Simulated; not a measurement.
# C3H10OSi: molecular dynamics, part 2 of 2

Purpose: to follow the molecule's vibrations and see whether its bonds hold. The start is relaxed first. Runs: 250 steps of 0.25 fs under a Langevin thermostat at 700 K; 250 steps of 0.5 fs under a Nosé-Hoover thermostat at 2000 K. SMILES of the start: CO[SiH](C)C.

RKS BHLYP/6-31G. The steps go on from the part before.

## Step 8: Run 2

250 steps of 0.5 fs under a Nosé-Hoover thermostat at 2000 K, from the relaxed start.

File input.yaml:

```yaml
crystal:
  periodic: [false, false, false]
  atoms:
    - { symbol: Si, position_ang: [-0.035417, -0.036736, -0.029793] }
    - { symbol: O, position_ang: [0.009719, -0.222443, 1.678867] }
    - { symbol: C, position_ang: [-1.075669, -0.350705, 2.592606] }
    - { symbol: H, position_ang: [-1.677945, -1.233331, 2.379419] }
    - { symbol: H, position_ang: [-0.656022, -0.449447, 3.586126] }
    - { symbol: H, position_ang: [-1.722502, 0.525864, 2.573102] }
    - { symbol: H, position_ang: [1.398811, 0.06059, -0.412693] }
    - { symbol: C, position_ang: [-0.963373, 1.547302, -0.51104] }
    - { symbol: H, position_ang: [-2.007434, 1.50651, -0.209884] }
    - { symbol: H, position_ang: [-0.510484, 2.417475, -0.044816] }
    - { symbol: H, position_ang: [-0.932887, 1.685949, -1.589558] }
    - { symbol: C, position_ang: [-0.843204, -1.544424, -0.851591] }
    - { symbol: H, position_ang: [-1.887773, -1.644086, -0.567221] }
    - { symbol: H, position_ang: [-0.800127, -1.447969, -1.934133] }
    - { symbol: H, position_ang: [-0.327793, -2.45865, -0.572493] }
basis:
  gaussian: { orbitals: "6-31G" }
hamiltonian:
  xc: { name: BHLYP }
md:
  timestep: 0.5
  n_steps: 250
  ensemble: nvt_nose_hoover
  temperature: 2000.0
  initial_velocities: maxwell_boltzmann
  seed: 968942
  nose_hoover: { tau: 100.0, chain_length: 5 }
```

The run is started by

```bash
$ dft run input.yaml --threads 2 --pin off --max-ram 3072MiB --backend cpu --events-out ev --progress --plain --runs-dir out
```

The log of the run, cut to the lines that bear on the results:

```text
Warning: RAYON_NUM_THREADS=2 ignored (pool sized by the plan → 2); use --threads N
[...]
Functional definition: BHLYP
[...]
996 factors; integrals over basis functions are off by at most 1.5e-4 eV
[...]
mean field -13193.66540806 eV, -484.8582607586 hartree, gradient 2.2e-5 eV, S^2 0.000000; 0 other end points of the search recorded, 0 dependent functions left out
[...]
reference -13193.66556485 eV, -484.8582665204 hartree; 25, 25 occupied and 44, 44 virtual orbitals, 996 factors
md step     0: t =     0.00 fs  T =  2000.0 K  F+E_penalty+E_count = -13193.66540806 eV  E_kin = 3.360760 eV  conserved = -13190.30464809 eV  (25 SCF iters)
[...]
md step    18: t =     9.00 fs  T =   962.8 K  F+E_penalty+E_count = -13191.88540667 eV  E_kin = 1.617797 eV  conserved = -13190.27284428 eV  (31 SCF iters)
[...]
md step    36: t =    18.00 fs  T =  1182.2 K  F+E_penalty+E_count = -13192.24987639 eV  E_kin = 1.986601 eV  conserved = -13190.28786705 eV  (30 SCF iters)
[...]
md step    54: t =    27.00 fs  T =   975.0 K  F+E_penalty+E_count = -13191.86747307 eV  E_kin = 1.638425 eV  conserved = -13190.28627899 eV  (31 SCF iters)
[...]
md step    72: t =    36.00 fs  T =   533.4 K  F+E_penalty+E_count = -13191.07302143 eV  E_kin = 0.896305 eV  conserved = -13190.27907360 eV  (31 SCF iters)
md step    73: t =    36.50 fs  T =   440.6 K  F+E_penalty+E_count = -13190.91472876 eV  E_kin = 0.740410 eV  conserved = -13190.27810476 eV  (31 SCF iters)
md step    74: t =    37.00 fs  T =   392.2 K  F+E_penalty+E_count = -13190.83156547 eV  E_kin = 0.659007 eV  conserved = -13190.27759546 eV  (31 SCF iters)
```

## Step 9: More of the same log: dynamics from the start

Output, continued, cut to the lines that bear on the results:

```text
md step    75: t =    37.50 fs  T =   393.2 K  F+E_penalty+E_count = -13190.83196683 eV  E_kin = 0.660743 eV  conserved = -13190.27746799 eV  (31 SCF iters)
[...]
md step   100: t =    50.00 fs  T =   934.6 K  F+E_penalty+E_count = -13191.65745747 eV  E_kin = 1.570468 eV  conserved = -13190.28323598 eV  (31 SCF iters)
[...]
md step   125: t =    62.50 fs  T =   891.6 K  F+E_penalty+E_count = -13191.46953395 eV  E_kin = 1.498249 eV  conserved = -13190.28098820 eV  (30 SCF iters)
[...]
md step   150: t =    75.00 fs  T =  1694.3 K  F+E_penalty+E_count = -13192.65615955 eV  E_kin = 2.847012 eV  conserved = -13190.29092774 eV  (31 SCF iters)
[...]
md step   173: t =    86.50 fs  T =  1292.6 K  F+E_penalty+E_count = -13191.81597074 eV  E_kin = 2.172081 eV  conserved = -13190.29032918 eV  (31 SCF iters)
md step   174: t =    87.00 fs  T =  1359.3 K  F+E_penalty+E_count = -13191.92566459 eV  E_kin = 2.284132 eV  conserved = -13190.29611188 eV  (27 SCF iters)
```

## Step 10: The output, continued: dynamics from the start

The log, continued, cut to the lines that bear on the results:

```text
md step   175: t =    87.50 fs  T =  1308.2 K  F+E_penalty+E_count = -13191.83096196 eV  E_kin = 2.198231 eV  conserved = -13190.29548527 eV  (30 SCF iters)
[...]
md step   194: t =    97.00 fs  T =  1759.3 K  F+E_penalty+E_count = -13192.43272779 eV  E_kin = 2.956340 eV  conserved = -13190.28726309 eV  (30 SCF iters)
[...]
md step   213: t =   106.50 fs  T =  1065.7 K  F+E_penalty+E_count = -13191.11394200 eV  E_kin = 1.790717 eV  conserved = -13190.26896473 eV  (30 SCF iters)
[...]
md step   232: t =   116.00 fs  T =  1140.4 K  F+E_penalty+E_count = -13191.11488204 eV  E_kin = 1.916342 eV  conserved = -13190.27662824 eV  (26 SCF iters)
[...]
md step   249: t =   124.50 fs  T =  1918.2 K  F+E_penalty+E_count = -13192.34241315 eV  E_kin = 3.223285 eV  conserved = -13190.29023516 eV  (25 SCF iters)
[...]
Atom 5 at    -0.954891     0.981324     2.704841 Å, force     0.206947     0.362324     0.190057 eV/Å
Atom 6 at     1.293643     0.216779     0.428688 Å, force     0.279020     0.143627    -0.268233 eV/Å
Atom 7 at    -1.022073     1.624924    -0.377391 Å, force     1.136570     0.330681    -0.023013 eV/Å
Atom 8 at    -2.000749     1.571479    -0.905901 Å, force     0.794319    -0.221265     0.760404 eV/Å
Atom 9 at    -1.136200     2.080342     0.690719 Å, force     0.230001    -0.318691    -2.470685 eV/Å
Atom 10 at    -0.308450     2.175322    -1.085762 Å, force    -1.206377    -0.078294     1.482610 eV/Å
Atom 11 at    -0.414376    -1.561659    -0.881360 Å, force     0.979665    -2.280345    -1.341586 eV/Å
Atom 12 at    -1.410968    -1.765745    -0.592895 Å, force    -0.852408    -0.792619     0.947579 eV/Å
Atom 13 at    -0.511163    -1.630713    -1.937183 Å, force     0.774665     0.189081    -1.006904 eV/Å
Atom 14 at     0.325253    -2.315086    -0.491385 Å, force    -1.221038     0.554679    -0.571470 eV/Å
Dipole moment:     0.241015     0.247606    -0.303429 e Å
```

Run time: 9.6 min. Hardware: 2 threads of Arm Neoverse V2, shared host; peak memory 0.16 GiB.

## Step 11: The trajectory

The trajectory, every 10 steps (energies from step 0):

```
time (fs)  T (K)  potential energy change (meV/atom)  conserved energy change (meV/atom)
      0.0   2000                                 0.0                                0.00
      5.0    864                               128.9                                1.58
     10.0   1336                                75.5                                0.64
     15.0    924                               122.9                                1.29
     20.0    895                               127.1                                1.34
     25.0   1029                               113.6                                1.53
     30.0   1113                               105.1                                1.02
     35.0    810                               141.3                                1.42
     40.0    993                               121.9                                1.23
     45.0    947                               129.5                                1.09
     50.0    935                               133.9                                1.43
     55.0    800                               152.7                                2.20
     60.0    713                               165.2                                1.63
     65.0   1410                                89.5                                0.45
     70.0    945                               147.4                                1.95
     75.0   1694                                67.3                                0.91
     80.0   1322                               114.3                                1.18
     85.0    883                               169.1                                2.13
     90.0   1321                               123.6                                1.11
     95.0   1029                               162.9                                2.20
    100.0   1041                               168.1                                2.77
    105.0   1052                               169.9                                1.74
    110.0   1425                               132.1                                0.81
    115.0   1495                               129.0                                1.38
    120.0   1460                               136.0                                0.97
    125.0   1937                                86.7                                1.01
```

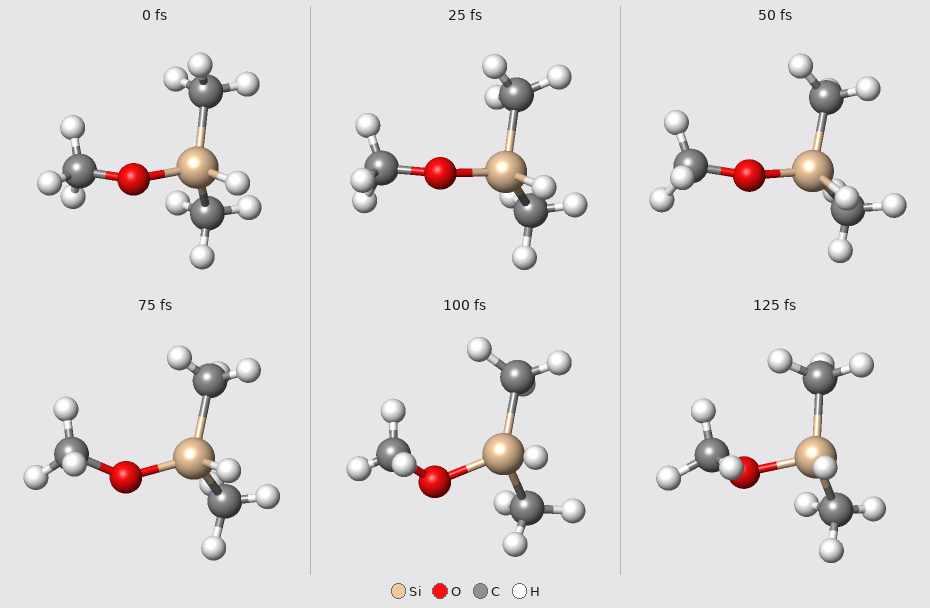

The system at six times, viewed from a chosen angle. Sticks join atoms within a bonding distance in each frame.

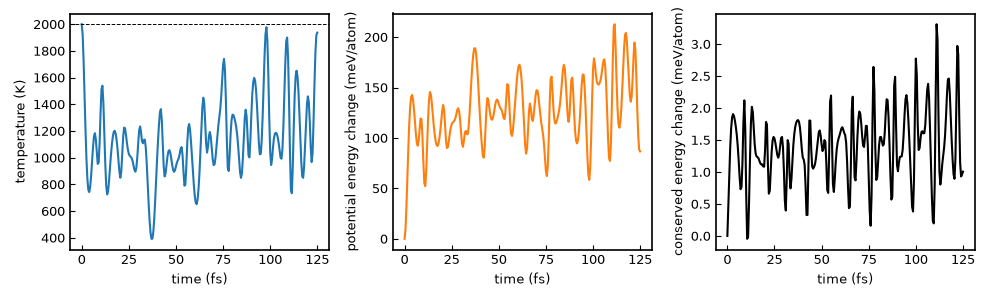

Traces against time; each panel has its own scale. The dashed line is the set temperature.

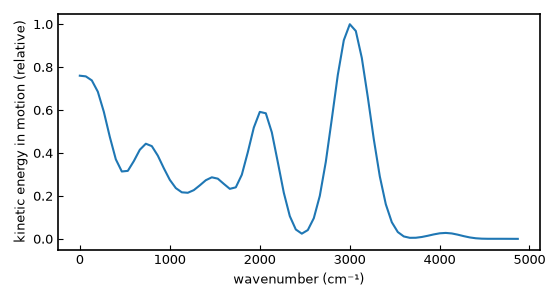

Power spectrum of the mass-weighted velocities; a run of 125 fs resolves no finer than about 530 cm⁻¹.

Maxima of the velocity power spectrum (cm⁻¹, relative height; resolution about 530 cm⁻¹): 730 (44), 1470 (29), 2000 (59), 3000 (100).

## Step 12: Frames from the trajectory

Extended XYZ, with forces in eV/Å:

```xyz
15
time_fs=18.0 T=1182 dE=1.4155
Si   -0.040   -0.081    0.020    1.886   -1.112   -2.175
O    -0.080   -0.121    1.686   -0.761   -0.620    1.087
C    -0.982   -0.246    2.788   -0.488   -2.134   -0.176
H    -1.625   -1.224    2.785    1.204    1.809   -0.400
H    -0.298   -0.347    3.606   -0.203    0.206    0.770
H    -1.660    0.595    2.916    0.220    0.085   -0.192
H     1.645    0.002   -0.251   -2.520   -0.171    0.227
C    -0.950    1.439   -0.504    1.219    2.362    0.608
H    -1.964    1.315   -0.484   -2.968   -1.203   -0.298
H    -0.940    2.337    0.190    1.218   -0.982   -1.053
H    -0.698    1.672   -1.531    0.201    0.528    0.031
C    -0.865   -1.578   -1.154    0.087    4.302   -1.567
H    -1.954   -1.504   -1.172    0.132   -0.317    0.647
H    -0.619   -1.329   -2.260    0.159   -0.429    2.011
H    -0.488   -2.494   -0.891    0.614   -2.322    0.481
15
time_fs=35.5 T=661 dE=2.3738
Si   -0.090   -0.215   -0.040    2.874    3.016    2.152
O    -0.154   -0.117    1.762    0.743   -0.615   -1.590
C    -0.875   -0.164    2.990   -2.898   -3.111   -1.352
H    -1.607   -1.160    2.996    1.954    2.412    0.169
H    -0.272   -0.225    3.895    0.322    0.255   -0.591
H    -1.572    0.659    2.983    0.002    0.399    0.561
H     1.692   -0.207   -0.343   -2.907    0.061    0.642
C    -0.990    1.448   -0.595   -3.237   -1.040    0.402
H    -2.227    1.254   -0.808    3.651    0.214    0.499
H    -1.012    2.016    0.350    0.323    0.474   -0.954
H    -0.615    1.959   -1.496    0.028   -0.104    0.851
C    -0.747   -1.404   -1.224   -1.023   -2.576   -0.744
H    -1.793   -1.197   -1.450   -0.220   -0.655    0.689
H    -0.323   -1.071   -2.151    0.909   -0.033   -0.505
H    -0.514   -2.496   -1.087   -0.520    1.303   -0.231
15
time_fs=53.5 T=1020 dE=1.8846
Si   -0.150   -0.138    0.057    3.244   -1.064   -1.768
O    -0.224   -0.229    1.693   -0.629   -0.740    0.622
C    -0.801   -0.118    2.968    2.670    3.240   -0.540
H    -1.331   -0.920    3.223   -2.341   -3.467    0.809
H     0.060   -0.061    3.628   -0.295    0.231    0.349
H    -1.416    0.775    3.083    0.115    0.014   -0.149
H     1.693   -0.149   -0.068   -2.964    0.125   -0.105
C    -0.981    1.396   -0.557    2.389   -1.461   -1.367
H    -1.799    1.100   -1.099   -2.535   -0.423   -0.811
H    -1.140    2.119    0.132   -0.649    2.254    1.941
H    -0.309    1.723   -1.321    0.542    0.850   -0.391
C    -0.725   -1.429   -1.353   -0.419   -2.005    2.570
H    -1.782   -1.363   -1.629    0.194    0.169    0.294
H    -0.145   -1.165   -2.185    0.925    0.457   -1.257
H    -0.510   -2.535   -1.133   -0.246    1.819   -0.199
15
time_fs=71.5 T=1085 dE=1.9863
Si   -0.156   -0.101    0.039    2.869    0.580   -1.598
O    -0.336   -0.493    1.675   -1.000    0.241    0.709
C    -0.721   -0.033    2.985   -0.847   -2.319    1.491
H    -1.445   -0.981    3.606    2.477    3.233   -2.151
H     0.230    0.132    3.522   -0.751   -0.444    0.097
H    -1.269    0.928    3.039   -0.025   -0.800   -0.539
H     1.599    0.220   -0.278   -2.597   -0.672    0.717
C    -0.972    1.498   -0.636   -0.272    1.791    1.087
H    -1.865    1.223   -1.212    0.192    0.369    0.362
H    -1.220    2.275    0.175   -0.049   -1.483   -1.087
H    -0.303    2.103   -1.283   -0.199   -0.934    0.188
C    -0.670   -1.456   -1.260    1.432    1.411    0.225
H    -1.732   -1.471   -1.388   -0.532    0.606   -0.776
H    -0.007   -1.172   -2.134   -1.507   -0.389    0.706
H    -0.457   -2.454   -1.010    0.809   -1.190    0.571
15
time_fs=89.5 T=1133 dE=2.1718
Si   -0.122   -0.042   -0.040    1.701    0.963    3.107
O    -0.516   -0.750    1.664    0.979    1.644   -1.708
C    -0.622   -0.008    2.915    2.383    3.664   -5.301
H    -1.153   -0.546    3.471   -4.346   -4.837    4.837
H     0.218    0.315    3.469    1.748   -0.186   -0.186
H    -1.189    0.873    2.745   -0.548    1.045   -0.250
H     1.563    0.167    0.033   -2.327   -0.052   -0.265
C    -1.004    1.620   -0.635   -2.234    1.806    0.681
H    -2.067    1.504   -1.247    3.279    0.018    1.491
H    -1.275    2.391    0.210    0.353   -1.976   -1.123
H    -0.271    2.262   -1.171   -0.581   -0.916   -0.355
C    -0.595   -1.470   -1.058   -0.865    0.203   -1.941
H    -1.692   -1.600   -0.959    0.622    0.291   -0.898
H    -0.161   -1.408   -2.100   -1.168   -0.084    1.129
H    -0.226   -2.335   -0.617    1.004   -1.583    0.784
15
time_fs=107.0 T=1233 dE=2.2725
Si   -0.132    0.051    0.084    2.493   -1.557   -3.531
O    -0.654   -0.744    1.437   -1.474    0.308    3.073
C    -0.561    0.011    2.648    1.046   -1.146    3.940
H    -0.956   -0.608    3.723    0.904    1.843   -3.864
H     0.555    0.119    2.798   -1.299    0.314    0.440
H    -1.022    1.034    2.617    0.147   -1.215   -0.003
H     1.463    0.449    0.161   -1.671   -0.696    0.100
C    -0.958    1.622   -0.480    2.189   -2.325   -0.116
H    -1.801    1.293   -0.911   -3.021   -1.120   -2.595
H    -1.343    2.232    0.199   -0.885    2.950    3.558
H    -0.320    2.134   -1.126    0.829    0.787   -1.137
C    -0.569   -1.636   -0.964    0.677    0.119    2.908
H    -1.645   -1.855   -0.806    0.866    0.152    0.190
H    -0.384   -1.645   -1.977    0.510    0.200   -2.334
H     0.084   -2.455   -0.486   -1.311    1.385   -0.627
15
time_fs=125.0 T=1937 dE=1.2999
Si   -0.097   -0.049   -0.015   -1.587    1.782    1.754
O    -0.895   -0.644    1.461    0.369    0.003   -1.192
C    -0.463    0.025    2.595   -0.440   -1.498    3.710
H    -0.682   -0.590    3.581    0.065    1.180   -2.144
H     0.613    0.089    2.595    0.472    0.643    0.173
H    -0.955    0.981    2.705    0.207    0.362    0.190
H     1.294    0.217    0.429    0.279    0.144   -0.268
C    -1.022    1.625   -0.377    1.137    0.331   -0.023
H    -2.001    1.571   -0.906    0.794   -0.221    0.760
H    -1.136    2.080    0.691    0.230   -0.319   -2.471
H    -0.308    2.175   -1.086   -1.206   -0.078    1.483
C    -0.414   -1.562   -0.881    0.980   -2.280   -1.342
H    -1.411   -1.766   -0.593   -0.852   -0.793    0.948
H    -0.511   -1.631   -1.937    0.775    0.189   -1.007
H     0.325   -2.315   -0.491   -1.221    0.555   -0.572
```

On run 2: Against a set 2000 K the second half averages 1263 K with a spread of 284 K; 135 meV/atom has gone into potential energy, and a thermostat that acts over some 100 fs has not made it up in 125 fs. The conserved energy strays from its start by at most 3.31 meV/atom, 2.6 % of the mean kinetic energy, fair for a step of 0.5 fs. No bond forms or breaks.

## Step 13: Results

What follows sums up all 2 parts.

```
                                     quantity                                     value
                      relaxation of the start                  14 moves, 0.349 eV lower
                                run 1: length                      250 steps of 0.25 fs
      run 1: temperature, first and last step                             653 and 383 K
              run 1: temperature, second half             mean 454 K, from 272 to 602 K
         run 1: potential energy, second half   +56 meV/atom from this run's first step
                run 1: bonds formed or broken                                         0
                                run 2: length                       250 steps of 0.5 fs
      run 2: temperature, first and last step                           2000 and 1937 K
              run 2: temperature, second half           mean 1263 K, from 734 to 1978 K
         run 2: potential energy, second half  +135 meV/atom from this run's first step
run 2: largest change of the conserved energy                             3.31 meV/atom
                run 2: bonds formed or broken                                         0
```

Mean temperatures of the second halves: 454 K, 1263 K. No bond formed or broke in any run. 125 fs on 15 atoms is far too short and small for converged averages. The nuclei move classically, without zero-point motion, which matters most for hydrogen. In so small a basis the energies are only a sketch.
